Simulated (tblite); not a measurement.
# Run report: C5H11NO2Si2, geometry relaxation (part 2 of 3)

Continued. System: C5H11NO2Si2, SMILES C[SiH2]N([SiH3])CC#CC(=O)O. Method: GFN2-xTB geometry optimisation, gas phase (tblite 0.8.0). It belongs to a series of runs on one base structure; here: H on Si replaced by CH3.

Geometry of the input (Å):
```
C  -2.3665  -1.0310  -0.7160
Si -1.3060  -0.2123  0.5671
N  -0.4009  1.1007  -0.2370
Si -1.4099  2.5884  -0.3211
C  0.8208  1.2762  0.5082
C  1.5431  -0.0116  0.4346
C  2.1482  -1.0541  0.3627
C  2.8555  -2.3100  0.2668
O  2.2614  -3.4258  0.1923
O  4.2449  -2.2231  0.2504
H  -3.4068  -0.6068  -0.6650
H  -1.8860  -0.8385  -1.6940
H  -2.4356  -2.1312  -0.4854
H  -2.0969  0.4366  1.6418
H  -0.3560  -1.1695  1.1904
H  -2.8137  2.3166  -0.6368
H  -1.3454  3.2993  0.9729
H  -0.9030  3.4974  -1.3676
H  1.4172  2.1209  0.1084
H  0.5849  1.4126  1.5999
H  4.8416  -3.0179  0.1815
```

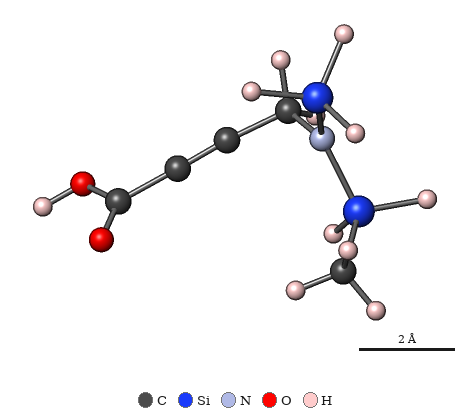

*The geometry at step 127 of the log (ball-and-stick view, seen at an oblique angle).*

### Trajectory as extended XYZ, continued
```
21
Properties=species:S:1:pos:R:3:forces:R:3 step=64 energy=-838.42119
C    -2.4200   -0.9588   -0.6888    0.0060  -0.0180  -0.0090
Si   -1.4806   -0.2872    0.8105   -0.0200   0.0100   0.0840
N    -0.5618    1.1058    0.2825   -0.0600  -0.0050   0.0050
Si   -1.3327    2.5229   -0.3579    0.0050   0.0350   0.0000
C     0.8362    1.2361    0.6525   -0.0510  -0.0100  -0.0170
C     1.5959    0.0243    0.4556    0.0020   0.0060  -0.0330
C     2.2166   -0.9913    0.2737    0.0040   0.0050  -0.0050
C     2.9256   -2.2261    0.1016    0.0310   0.0180   0.0200
O     2.4159   -3.2906   -0.1300   -0.0360  -0.0180  -0.0210
O     4.2499   -2.0585    0.2416    0.0210   0.0100   0.0090
H    -3.3163   -0.3832   -0.8902   -0.0470   0.0300   0.0110
H    -1.8052   -0.9262   -1.5814    0.0520  -0.0220  -0.0430
H    -2.7228   -1.9875   -0.5335   -0.0120  -0.0460   0.0390
H    -2.4206    0.1393    1.8637    0.0020  -0.0120  -0.0090
H    -0.5487   -1.2567    1.3827    0.0040   0.0130  -0.0290
H    -2.6488    2.1199   -0.8394    0.0540   0.0260   0.0120
H    -1.4631    3.5742    0.6665    0.0210  -0.0410  -0.0220
H    -0.4708    3.0196   -1.4354    0.0160   0.0060  -0.0090
H     1.2944    2.0200    0.0385    0.0170   0.0230   0.0400
H     0.9463    1.5305    1.7077   -0.0220   0.0080  -0.0100
H     4.7017   -2.9095    0.1337    0.0140  -0.0200  -0.0120
21
Properties=species:S:1:pos:R:3:forces:R:3 step=76 energy=-838.44243
C    -2.4520   -0.9843   -0.6361    0.0010  -0.0260   0.0000
Si   -1.5391   -0.2587    0.8529   -0.0050  -0.0280   0.0190
N    -0.5828    1.0999    0.3056   -0.0360   0.0140   0.0110
Si   -1.2659    2.5069   -0.4463    0.0150  -0.0120  -0.0040
C     0.7940    1.2047    0.7564   -0.0100   0.0000  -0.0040
C     1.5893    0.0308    0.4638    0.0110  -0.0120   0.0060
C     2.2504   -0.9535    0.2472   -0.0390   0.0550  -0.0200
C     2.9714   -2.1698   -0.0033    0.0140   0.0200   0.0670
O     2.4728   -3.1969   -0.3821   -0.0550  -0.0290  -0.0600
O     4.2827   -2.0444    0.2542    0.0020   0.0790  -0.0170
H    -3.2306   -0.3118   -0.9798   -0.0470  -0.0170  -0.0130
H    -1.7798   -1.1593   -1.4698    0.0450  -0.0100  -0.0020
H    -2.9166   -1.9321   -0.3843   -0.0140   0.0230   0.0220
H    -2.5095    0.1813    1.8755    0.0630   0.0030  -0.0310
H    -0.5882   -1.1949    1.4500   -0.0220  -0.0380   0.0160
H    -2.5850    2.1283   -0.9308   -0.0010   0.0030  -0.0390
H    -1.4027    3.6083    0.5200    0.0560   0.0030  -0.0060
H    -0.3566    2.9082   -1.5272   -0.0150  -0.0020   0.0430
H     1.2621    2.0685    0.2738    0.0520  -0.0150   0.0030
H     0.8422    1.3680    1.8435   -0.0140   0.0080  -0.0010
H     4.7349   -2.8823    0.0711   -0.0020  -0.0200   0.0100
21
Properties=species:S:1:pos:R:3:forces:R:3 step=89 energy=-838.46289
C    -2.4956   -1.0232   -0.5625    0.0150  -0.0100  -0.0180
Si   -1.6076   -0.2413    0.9116   -0.0080   0.0030  -0.0010
N    -0.6126    1.0977    0.3820    0.0140  -0.0240   0.0330
Si   -1.1512    2.4553   -0.5547   -0.0230  -0.0010   0.0130
C     0.7370    1.1682    0.9167    0.0130   0.0160  -0.0020
C     1.5577    0.0485    0.5091    0.0410   0.0430   0.0560
C     2.2504   -0.8834    0.1894   -0.0210  -0.0310  -0.0360
C     3.0012   -2.0524   -0.1724   -0.0520  -0.0710   0.0300
O     2.5507   -3.0051   -0.7553    0.0250   0.0730  -0.0020
O     4.2752   -1.9791    0.2434    0.0010  -0.0030  -0.0070
H    -3.0651   -0.2971   -1.1326   -0.0220   0.0210   0.0290
H    -1.7942   -1.4931   -1.2437    0.0560  -0.0170  -0.0160
H    -3.1816   -1.7897   -0.2201   -0.0360  -0.0210   0.0080
H    -2.5856    0.2569    1.8964    0.0230   0.0110  -0.0040
H    -0.7140   -1.2072    1.5626   -0.0170   0.0520  -0.0230
H    -2.4551    2.1140   -1.1055   -0.0120   0.0030   0.0200
H    -1.2435    3.6549    0.2939    0.0110  -0.0330   0.0110
H    -0.1727    2.7131   -1.6130    0.0610  -0.0200  -0.0210
H     1.2290    2.0873    0.5825   -0.0290   0.0020  -0.0240
H     0.7242    1.1885    2.0165   -0.0340  -0.0150  -0.0300
H     4.7444   -2.7959    0.0098   -0.0060   0.0240  -0.0150
21
Properties=species:S:1:pos:R:3:forces:R:3 step=102 energy=-838.47137
C    -2.5116   -1.0542   -0.5330   -0.0120   0.0300  -0.0050
Si   -1.6360   -0.2350    0.9282   -0.0110   0.0000  -0.0080
N    -0.6157    1.0804    0.3986   -0.0190   0.0120   0.0110
Si   -1.0817    2.4186   -0.6007    0.0200  -0.0310  -0.0290
C     0.7112    1.1622    0.9836   -0.0060  -0.0080  -0.0070
C     1.5624    0.0768    0.5537   -0.0090  -0.0130   0.0110
C     2.2179   -0.8584    0.1729    0.0160  -0.0410  -0.0020
C     2.9877   -1.9974   -0.2392   -0.0020  -0.0040  -0.0040
O     2.5783   -2.8992   -0.9231    0.0090   0.0360   0.0090
O     4.2392   -1.9472    0.2450    0.0040  -0.0190  -0.0170
H    -2.9960   -0.3263   -1.1764    0.0130  -0.0070   0.0060
H    -1.8133   -1.6230   -1.1395   -0.0060   0.0070  -0.0090
H    -3.2758   -1.7368   -0.1756    0.0160  -0.0180  -0.0060
H    -2.6094    0.3071    1.8914   -0.0210   0.0000   0.0140
H    -0.7597   -1.1934    1.6066    0.0120   0.0000   0.0190
H    -2.3910    2.1137   -1.1577   -0.0130   0.0000  -0.0050
H    -1.1373    3.6398    0.2172    0.0090   0.0070  -0.0010
H    -0.0537    2.5832   -1.6346   -0.0170   0.0070  -0.0070
H     1.1886    2.1034    0.6985    0.0130   0.0340   0.0110
H     0.6529    1.1340    2.0789    0.0060   0.0090   0.0220
H     4.7341   -2.7312   -0.0406   -0.0010   0.0020  -0.0020
21
Properties=species:S:1:pos:R:3:forces:R:3 step=115 energy=-838.47741
C    -2.5193   -1.0655   -0.4992   -0.0180  -0.0370   0.0220
Si   -1.6805   -0.2202    0.9698   -0.0210  -0.0010   0.0160
N    -0.6373    1.0865    0.4626    0.0110  -0.0220   0.0100
Si   -1.0015    2.3515   -0.6679   -0.0010   0.0110   0.0520
C     0.6786    1.1492    1.0774    0.0060  -0.0060   0.0020
C     1.5424    0.0865    0.6117   -0.0200   0.0020   0.0030
C     2.1914   -0.8358    0.1893    0.0290  -0.0030  -0.0220
C     2.9825   -1.9224   -0.3167   -0.0190  -0.0010   0.0000
O     2.6091   -2.7321   -1.1254    0.0210   0.0410   0.0380
O     4.2104   -1.9311    0.2272   -0.0010  -0.0090  -0.0180
H    -2.9192   -0.3438   -1.2025   -0.0140   0.0120  -0.0190
H    -1.8334   -1.7110   -1.0392    0.0350   0.0300  -0.0040
H    -3.3437   -1.6832   -0.1542    0.0210   0.0130  -0.0030
H    -2.6956    0.3255    1.8904    0.0240   0.0230  -0.0150
H    -0.8189   -1.1551    1.7006   -0.0140  -0.0200   0.0030
H    -2.3156    2.0788   -1.2346    0.0140   0.0050   0.0220
H    -0.9933    3.6256    0.0707   -0.0100  -0.0100  -0.0270
H     0.0474    2.4003   -1.6904    0.0050  -0.0240  -0.0300
H     1.1563    2.1053    0.8461    0.0060   0.0230  -0.0130
H     0.6026    1.0766    2.1699   -0.0340  -0.0220  -0.0130
H     4.7287   -2.6686   -0.1314   -0.0210  -0.0050  -0.0050
21
Properties=species:S:1:pos:R:3:forces:R:3 step=127 energy=-838.48931
C    -2.5256   -1.0893   -0.4510    0.0250  -0.0070   0.0320
Si   -1.7577   -0.1849    1.0213   -0.0220   0.0410  -0.0110
N    -0.6545    1.0806    0.5299   -0.0010   0.0030   0.0150
Si   -0.8579    2.2347   -0.7521   -0.0370  -0.0260   0.0270
C     0.6219    1.1204    1.2216    0.0180   0.0250  -0.0010
C     1.5284    0.1212    0.7034   -0.0550   0.0120   0.0320
C     2.1873   -0.7548    0.2066    0.0520  -0.0180  -0.0050
C     2.9790   -1.7719   -0.4205    0.0260   0.0580   0.0080
O     2.6332   -2.4106   -1.3793   -0.0400  -0.0720  -0.0720
O     4.1708   -1.9281    0.1749    0.0160  -0.0180  -0.0100
H    -2.8483   -0.3984   -1.2212   -0.0270   0.0200  -0.0250
H    -1.8157   -1.7764   -0.8992    0.0360  -0.0110  -0.0440
H    -3.3890   -1.6685   -0.1385    0.0150   0.0160   0.0140
H    -2.7985    0.4411    1.8541   -0.0090   0.0140   0.0020
H    -0.9676   -1.1097    1.8429   -0.0170  -0.0180   0.0010
H    -2.1999    2.0278   -1.2760   -0.0380   0.0120  -0.0110
H    -0.7272    3.5826   -0.1747    0.0280  -0.0480   0.0130
H     0.1646    2.0618   -1.7883    0.0150  -0.0330   0.0200
H     1.0912    2.1004    1.0999   -0.0110   0.0700  -0.0080
H     0.4810    0.9499    2.2949    0.0040  -0.0160  -0.0100
H     4.6755   -2.6110   -0.2945    0.0230  -0.0070   0.0330
21
Properties=species:S:1:pos:R:3:forces:R:3 step=140 energy=-838.50390
C    -2.4963   -1.0725   -0.4371    0.0040  -0.0250   0.0140
Si   -1.8389   -0.1399    1.0694    0.0200  -0.0220   0.0450
N    -0.6778    1.0787    0.6045    0.0100  -0.0010  -0.0100
Si   -0.7957    2.1008   -0.7945    0.0340   0.0460   0.0070
C     0.5926    1.1114    1.3056    0.0040  -0.0100   0.0010
C     1.5281    0.1620    0.7433    0.0380  -0.0390  -0.0090
C     2.2391   -0.6625    0.2267   -0.0550   0.0290  -0.0200
C     2.9965   -1.6530   -0.4823   -0.0550  -0.0330  -0.0280
O     2.6290   -2.1704   -1.5071    0.0370   0.0230   0.0430
O     4.1565   -1.9544    0.1180   -0.0130   0.0050  -0.0340
H    -2.8652   -0.3939   -1.1980   -0.0190   0.0090  -0.0140
H    -1.7164   -1.6800   -0.8863    0.0110  -0.0050  -0.0290
H    -3.3105   -1.7334   -0.1581   -0.0050  -0.0080   0.0080
H    -2.9173    0.5470    1.8008    0.0100  -0.0160  -0.0180
H    -1.1386   -1.0711    1.9650   -0.0160   0.0340   0.0080
H    -2.1745    2.0158   -1.2563   -0.0030  -0.0050  -0.0210
H    -0.4996    3.4676   -0.3426    0.0360  -0.0010   0.0110
H     0.1800    1.7063   -1.8159   -0.0410  -0.0050   0.0010
H     1.0340    2.1120    1.2381   -0.0190   0.0100   0.0090
H     0.4460    0.8750    2.3645   -0.0030   0.0090   0.0030
H     4.6202   -2.6284   -0.4038    0.0260   0.0060   0.0310
21
Properties=species:S:1:pos:R:3:forces:R:3 step=153 energy=-838.51131
C    -2.4808   -1.0942   -0.4207    0.0110   0.0050   0.0120
Si   -1.8734   -0.1233    1.0843    0.0000   0.0040   0.0030
N    -0.6866    1.0764    0.6333    0.0180  -0.0160   0.0140
Si   -0.7253    2.0382   -0.8130   -0.0190  -0.0020  -0.0190
C     0.5686    1.1026    1.3617   -0.0010   0.0060   0.0050
C     1.5242    0.1888    0.7747   -0.0170  -0.0140  -0.0030
C     2.2147   -0.6154    0.2025   -0.0040  -0.0190  -0.0190
C     2.9778   -1.5797   -0.5370    0.0240   0.0240  -0.0010
O     2.6445   -2.0305   -1.6028   -0.0220  -0.0130  -0.0050
O     4.1107   -1.9329    0.0873   -0.0070  -0.0170   0.0260
H    -2.8873   -0.4252   -1.1727   -0.0010  -0.0210  -0.0120
H    -1.6768   -1.6617   -0.8816   -0.0060   0.0160   0.0030
H    -3.2634   -1.7920   -0.1403    0.0060  -0.0080   0.0000
H    -2.9852    0.5939    1.7291    0.0000   0.0030  -0.0010
H    -1.2291   -1.0123    2.0603   -0.0060   0.0100  -0.0190
H    -2.1132    2.0611   -1.2578   -0.0120   0.0140   0.0160
H    -0.2690    3.3750   -0.4144    0.0070   0.0230   0.0020
H     0.1656    1.5067   -1.8470    0.0020  -0.0100  -0.0030
H     0.9880    2.1151    1.3406    0.0200  -0.0150   0.0040
H     0.4064    0.8245    2.4077   -0.0010   0.0010  -0.0050
H     4.5808   -2.5983   -0.4399    0.0070   0.0280   0.0030
21
Properties=species:S:1:pos:R:3:forces:R:3 step=165 energy=-838.51672
C    -2.4507   -1.0858   -0.4262    0.0060  -0.0250   0.0120
Si   -1.8958   -0.0931    1.0840    0.0000   0.0020   0.0150
N    -0.6933    1.0985    0.6537   -0.0050  -0.0010   0.0010
Si   -0.7324    2.0349   -0.8093   -0.0230   0.0140  -0.0100
C     0.5678    1.0876    1.3715   -0.0010  -0.0010  -0.0240
C     1.4990    0.1555    0.7749    0.0120  -0.0090  -0.0170
C     2.1800   -0.6430    0.1836   -0.0210   0.0120   0.0280
C     2.9678   -1.5921   -0.5479   -0.0020   0.0200   0.0280
O     2.6646   -2.0414   -1.6225    0.0030  -0.0280  -0.0340
O     4.0909   -1.9277    0.1037    0.0070   0.0140   0.0120
H    -2.9528   -0.4559   -1.1537    0.0090   0.0070   0.0030
H    -1.6008   -1.5485   -0.9192    0.0040  -0.0130  -0.0250
H    -3.1397   -1.8744   -0.1410   -0.0070  -0.0040  -0.0020
H    -3.0267    0.6248    1.6904    0.0040   0.0110  -0.0010
H    -1.2660   -0.9678    2.0800   -0.0130  -0.0110   0.0110
H    -2.1421    2.1513   -1.1706    0.0260   0.0090   0.0100
H    -0.1567    3.3384   -0.4585    0.0050   0.0140  -0.0030
H     0.0555    1.4229   -1.8834   -0.0120   0.0040   0.0100
H     1.0178    2.0867    1.3476   -0.0030   0.0060   0.0100
H     0.4059    0.8115    2.4180   -0.0010   0.0030  -0.0070
H     4.5986   -2.5655   -0.4209    0.0120  -0.0230  -0.0160
21
Properties=species:S:1:pos:R:3:forces:R:3 step=178 energy=-838.51950
C    -2.4395   -1.0941   -0.4409    0.0040   0.0050  -0.0040
Si   -1.8776   -0.1014    1.0688   -0.0130  -0.0040  -0.0040
N    -0.6935    1.1098    0.6387    0.0000  -0.0070   0.0040
Si   -0.7849    2.1033   -0.7831    0.0040   0.0090   0.0020
C     0.5836    1.0875    1.3263    0.0050   0.0010   0.0020
C     1.4958    0.1343    0.7336   -0.0070   0.0130   0.0080
C     2.1731   -0.6931    0.1795    0.0110  -0.0010  -0.0060
C     2.9750   -1.6586   -0.5148    0.0190   0.0210   0.0070
O     2.6752   -2.1688   -1.5629   -0.0120  -0.0240  -0.0150
O     4.1160   -1.9295    0.1377   -0.0050  -0.0050  -0.0040
H    -2.9828   -0.4661   -1.1407    0.0070   0.0010  -0.0030
H    -1.5927   -1.5210   -0.9714    0.0000  -0.0060   0.0080
H    -3.0968   -1.9083   -0.1514    0.0080   0.0100   0.0030
H    -3.0064    0.6127    1.6840   -0.0040  -0.0070  -0.0010
H    -1.2373   -0.9765    2.0575   -0.0020   0.0020   0.0050
H    -2.2029    2.2251   -1.0998   -0.0100  -0.0010   0.0040
H    -0.2079    3.4004   -0.4080    0.0030  -0.0050   0.0050
H    -0.0252    1.5360   -1.9006    0.0000  -0.0030  -0.0060
H     1.0447    2.0810    1.2841    0.0040  -0.0100   0.0040
H     0.4413    0.8241    2.3799   -0.0110   0.0130  -0.0090
H     4.6339   -2.5797   -0.3623   -0.0010  -0.0020   0.0020
21
Properties=species:S:1:pos:R:3:forces:R:3 step=191 energy=-838.52025
C    -2.4297   -1.0961   -0.4449   -0.0040   0.0010   0.0000
Si   -1.8812   -0.0990    1.0660    0.0060  -0.0010  -0.0020
N    -0.6921    1.1069    0.6342   -0.0070   0.0150   0.0080
Si   -0.7946    2.1151   -0.7766   -0.0060  -0.0060   0.0100
C     0.5861    1.0845    1.3195   -0.0040  -0.0030  -0.0030
C     1.4992    0.1334    0.7249    0.0070  -0.0050  -0.0060
C     2.1817   -0.6864    0.1657    0.0000   0.0010   0.0050
C     2.9804   -1.6646   -0.5152   -0.0170  -0.0100  -0.0060
O     2.6724   -2.2007   -1.5485    0.0010   0.0080   0.0120
O     4.1233   -1.9247    0.1378    0.0010  -0.0020  -0.0060
H    -2.9737   -0.4728   -1.1482    0.0090   0.0040  -0.0070
H    -1.5785   -1.5204   -0.9701    0.0030  -0.0070   0.0040
H    -3.0839   -1.9122   -0.1552   -0.0010  -0.0050  -0.0020
H    -3.0172    0.6116    1.6719    0.0020   0.0050  -0.0050
H    -1.2497   -0.9683    2.0654    0.0060   0.0020   0.0030
H    -2.2172    2.2509   -1.0672   -0.0070   0.0050   0.0000
H    -0.1975    3.4011   -0.3955    0.0010  -0.0020  -0.0020
H    -0.0614    1.5520   -1.9138    0.0040  -0.0020  -0.0030
H     1.0479    2.0774    1.2791    0.0000   0.0050  -0.0030
H     0.4434    0.8214    2.3726    0.0000  -0.0050   0.0060
H     4.6333   -2.5920   -0.3475    0.0070   0.0020  -0.0010
```

Cost: the GFN2-xTB geometry optimisation behind this (21 atoms in its input) took 5.2 s of wall time on one thread of Arm Neoverse N1, with a peak memory of 0.18 GiB. The host was shared with other jobs.
